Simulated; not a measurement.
**Single-point calculation of GaN**

GaN (slab, 2 atoms in the cell), computed with DFT PBE, scalar-relativistic, plane waves, PAW, no spin polarisation.

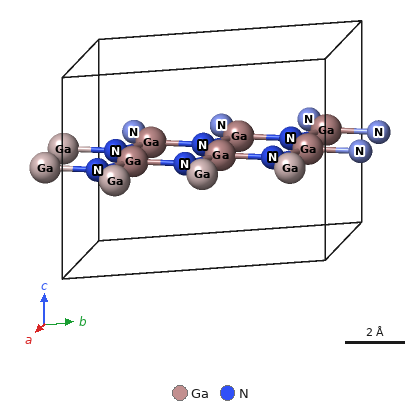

Fig. 1: The structure as given in the input (ball-and-stick view of the 2 × 3 repeat of the cell, with the vacuum cut short, seen slightly off an axis; neighbours outside the cell are drawn fainter). An atom can appear more than once, as a periodic image.

**Input file**
```yaml
crystal:
  lattice:
    - [3.142287, 0.0, 0.0]
    - [-1.571143, 2.7213, 0.0]
    - [0.0, 0.0, 18.0]
  atoms:
    - { symbol: Ga, position: [0.33333333, 0.66666667, 0.5] }
    - { symbol: "N", position: [0.66666667, 0.33333333, 0.5] }
  periodic: [true, true, false]
basis:
  ecutwfc: 420
kpoints:
  mp_grid: { grid: [6, 6, 1] }
hamiltonian:
  xc: pbe
scf:
  occupations: { method: gaussian, width: 0.1 }
output:
  forces: true
  stress: true
  eigenvalues: true
```

Command:
```bash
dft run input.yaml --threads 4 --pin off --max-ram 11264MiB --backend cpu --events-out ev --progress --plain --runs-dir out
```

**Log**
```
Warning: crystal.periodic: the lattice vector that does not repeat stood 0.000° off the slab's normal, 18.000 Å along it as the deck builds it. The run solves the slab on a vector along the normal, 23.800 Å long, with every atom where it was (on the deck's vector they left 18.00 Å outside them, and the widest stretch free of ions among them is 0.00 Å). A fractional position that the run reports is one of the run's cell, which starts as this one, and not of the deck's: it goes into a deck with that cell's vectors. The slab on that cell runs as it stands in a deck that lists each atom with its symbol and moment, types crystal.periodic and leaves out crystal.checkpoint, crystal.saddle_side, crystal.structure_sha256, crystal.space_group, crystal.setting, crystal.reduce_to_primitive, crystal.supercell, crystal.defects and each atom's wyckoff. Where those keys changed the vectors of the plane, lay the indices of each lattice_plane and lattice_line anew on these rows. Along the normal they count this vector already. An outside_sphere can name other atoms there (type this run's as sites). In the order of the run's atom list the slab is: crystal.lattice: [[3.142287, 0.0, 0.0], [-1.571143, 2.7213, 0.0], [0.0, -0.0, 23.8]]; position: [0.3333333300000001, 0.6666666700000001, 0.37815126050420167]; position: [0.66666667, 0.33333333, 0.37815126050420167];
crystal.periodic: the lattice vector that does not repeat stood 0.000° off the slab's normal, 18.000 Å along it as the deck builds it. The run solves the slab on a vector along the normal, 23.800 Å long, with every atom where it was (on the deck's vector they left 18.00 Å outside them, and the widest stretch free of ions among them is 0.00 Å). A fractional position that the run reports is one of the run's cell, which starts as this one, and not of the deck's: it goes into a deck with that cell's vectors. The slab on that cell runs as it stands in a deck that lists each atom with its symbol and moment, types crystal.periodic and leaves out crystal.checkpoint, crystal.saddle_side, crystal.structure_sha256, crystal.space_group, crystal.setting, crystal.reduce_to_primitive, crystal.supercell, crystal.defects and each atom's wyckoff. Where those keys changed the vectors of the plane, lay the indices of each lattice_plane and lattice_line anew on these rows. Along the normal they count this vector already. An outside_sphere can name other atoms there (type this run's as sites). In the order of the run's atom list the slab is: crystal.lattice: [[3.142287, 0.0, 0.0], [-1.571143, 2.7213, 0.0], [0.0, -0.0, 23.8]]; position: [0.3333333300000001, 0.6666666700000001, 0.37815126050420167]; position: [0.66666667, 0.33333333, 0.37815126050420167];
Engine: dft, aarch64-unknown-linux-gnu
Pseudopotentials: kind: paw
Pseudopotential: Ga, paw, valence charge 13, recommended cutoff 420 eV (normal), Ga.paw
Pseudopotential: N, paw, valence charge 5, recommended cutoff 420 eV (normal), N.paw
Functional definition: PBE
  parameter kappa = 0.804
  parameter beta = 0.06672455060314922
  exchange = pbe_x(kappa = kappa, mu = beta*pi^2/3)
  correlation = pbe_c(beta = beta)
Crystal: 2 atoms, lattice volume = 203.516 Å³
Basis set: ecut = 420 eV, 3931 PW (Γ), exchange–correlation on 48×48×320 points (8 copies of the dense FFT grid, shifted against one another)
Bands: 13, of which v1, the nominal top of the filled ones, is band 9 counted from 1 (8 counted from 0)
Symmetry: 12 space group operations
Space group: P-6m2 (ITA 187), of the structure as read, at distance tolerance 5.9e-5 Å
k-points: 7 of 36 (time reversal used)
Non-local potential: Ga, projectors of the file, l = 0: 2, l = 1: 2, l = 2: 3, l = 3: 1
Non-local potential: N, projectors of the file, l = 0: 2, l = 1: 2, l = 2: 1
PAW form: soft (Blöchl's): semilocal exchange-correlation on the pseudo side does not see the compensation charge
PAW one-centre angular grid: Ga, 590 points (default); XC on 64 Gauss nodes
PAW one-centre angular grid: N, 110 points (default); XC on 64 Gauss nodes
Initial density: superposition of atomic densities (neutral atoms: chi_scale 0, normalization atom), corrected by the library's trained network
Initial wavefunctions: pseudopotential atomic-orbital guess
Functional: x = pbe(κ = 0.804, μ = 0.2195149727645171), c = pbe(β = 0.06672455060314922)
SCF iter   1: F=—  HF=-4167.145699 eV  |F-HF|=—  |Δ(HF+E_count)|=         —  Δρ=1.81e-3  dr2=4.50e-3  ethr=1.77e-3  ⟨swp⟩=7.6  Hψ=654  notcnv=0
preconditioner: auto → none  [insulator: Δε(μ)=2.453 eV  Ē_g=16.134 eV  σ=0.100 eV  W_gap=1.00  n_scr=12 (ndim 8)  ℏωp=11.0 eV  f_vac=0.819  D(μ)=0.00/eV (n_scr^D=0)  ε∞_Penn≈1.5]
SCF iter   2: F=—  HF=-4167.146915 eV  |F-HF|=—  |Δ(HF+E_count)|=   1.22e-3  Δρ=8.98e-4  dr2=1.39e-3  ethr=2.50e-5  ⟨swp⟩=2.6  Hψ=246  notcnv=0
SCF iter   3: F=—  HF=-4167.147083 eV  |F-HF|=—  |Δ(HF+E_count)|=   1.67e-4  Δρ=4.48e-4  dr2=2.48e-4  ethr=7.73e-6  ⟨swp⟩=2.6  Hψ=135  notcnv=0
SCF iter   4: F=—  HF=-4167.147231 eV  |F-HF|=—  |Δ(HF+E_count)|=   1.48e-4  Δρ=1.62e-4  dr2=3.15e-5  ethr=1.38e-6  ⟨swp⟩=2.7  Hψ=170  notcnv=0
SCF iter   5: F=—  HF=-4167.147246 eV  |F-HF|=—  |Δ(HF+E_count)|=   1.55e-5  Δρ=3.47e-5  dr2=1.41e-6  ethr=1.75e-7  ⟨swp⟩=2.9  Hψ=159  notcnv=0
SCF iter   6: F=—  HF=-4167.147253 eV  |F-HF|=—  |Δ(HF+E_count)|=   7.11e-6  Δρ=9.79e-6  dr2=1.15e-7  ethr=7.81e-9  ⟨swp⟩=3.1  Hψ=201  notcnv=0
iter 7 met the thresholds in force, and the SCF goes on: an eigenvalue changes by 10.68 meV, over its tolerance of 10.00 meV (output.eigenvalues, Limitations)
SCF iter   7: F=-4167.147254 eV  HF=-4167.147254 eV  |F-HF|=1.38e-8  |Δ(HF+E_count)|=   1.14e-6  Δρ=1.42e-6  dr2=3.50e-9  ethr=5.56e-10  ⟨swp⟩=12.4  Hψ=585  notcnv=0
SCF iter   8: F=-4167.147254 eV  HF=-4167.147254 eV  |F-HF|=4.97e-10  |Δ(HF+E_count)|=   1.49e-8  Δρ=2.23e-7  dr2=5.68e-11  ethr=1.94e-11  ⟨swp⟩=4.6  Hψ=385  notcnv=0
SCF 1 converged in 8 iterations: F = -4167.147254 eV  dr2 = 5.68e-11
  greatest PAW one-centre occupation: 0.996 electrons in one spin orbital (limit 2), on the Ga atom at site 0 (counted from 0), in its partial waves of l = 2
```

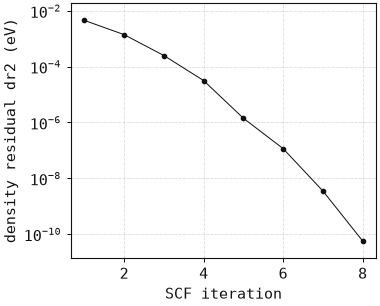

Fig. 2: Convergence of the self-consistent field: density residual dr2 against the SCF iteration. The residual falls at every step.

```
SCF converged after 8 iterations
an eigenvalue changed by more than its tolerance at an iteration that met the thresholds in force, so the SCF went on 1 time: the last check found none over its tolerance
Free energy (F): -4167.147254 eV
Harris-Foulkes:  -4167.147254 eV  (|F-HF|=4.97e-10)
Internal energy: -4167.147254 eV  (E = F + TS)
E sigma→0 (E₀):  -4167.147254 eV
Fermi energy:    -4.001552 eV
--- Per-component energies (eV) ---
  E_band       = -268.047848
  E_kinetic    = 246.889023
  E_local      = -20592.289781  (includes V_loc(G=0)·N_el)
  E_nonlocal   = 472.935512
  E_hartree    = 10085.555857
  E_xc         = -128.615324
  E_vxc        = -133.628048  (∫ρ·V_xc dr)
  E_paw        = -2117.976557  (= ΣΔE_a)
  E_vpaw       = -433.066053  (= ΣTr[D̂ρ^β])
  E_aug_tail   = -0.000079  (compensation charges beyond the density's cutoff)
  E_ewald      = 7866.354094
  E_smearing   = -0.000000  (= −TS)
  E_closure    = 0.000000  (closes the sum)
  Σ components = -4167.147254   (vs F -4167.147254, Δ=0.00e0)
--- Forces (eV/Å), atoms counted from 1 ---
  atom   1  Ga    -0.00000000     0.00000000     0.00000000
  atom   2  N      0.00000000     0.00000000    -0.00000000
  max |Σ_I F_I| component: 1.11e-16 eV/Å
--- 2D stress c σ (N/m, compression-positive) ---
        4.852209       0.000000       0.000000
        0.000000       4.852209       0.000000
        0.000000       0.000000       0.000000
  P = ½ c Tr σ = 4.8522 N/m
--- Band table (eV; the first three rows and the last of 7) ---
  k-point 0: bands = ["-20.7980", "-18.5997", "-18.5997", "-18.2587", "-18.2587", "-17.6038", "-8.0400", "-5.3888", "-5.3888", "-2.7433", "-0.4989 (-0.5023°)", "-0.0465", "0.6055"]
  k-point 1: bands = ["-20.5777", "-18.5957", "-18.5113", "-18.2979", "-18.2642", "-17.4614", "-7.5805", "-7.2766", "-5.9469", "-1.5935", "-0.1099 (-0.1113°)", "0.6345", "1.0720"]
  k-point 2: bands = ["-20.1964", "-18.5156", "-18.3727", "-18.3249", "-18.2753", "-16.9477", "-10.0373", "-6.9147", "-6.4323", "-0.1308", "0.1842", "2.0402", "2.3669"]
  k-point 6: bands = ["-19.9548", "-18.5051", "-18.3875", "-18.3221", "-18.2313", "-15.9968", "-10.8697", "-9.7084", "-5.2625", "0.0058", "2.6262", "3.7657", "4.4039"]
  ° read free of the cell's end (the report's vacuum.weakly_bound_levels)
```

**Summary**

```tsv
quantity	value
outcome	converged
electrons treated	18
free energy	−4167.1473 eV
Fermi energy	−4.002 eV
gap on the k-point mesh	2.52 eV
largest force (length of the vector)	under 0.001 eV/Å
hardware	4 threads of Arm Neoverse V1, 24 GiB of memory available, shared host
wall time	0.85 s (CPU time 2.8 s)
peak memory	0.4 GiB
```
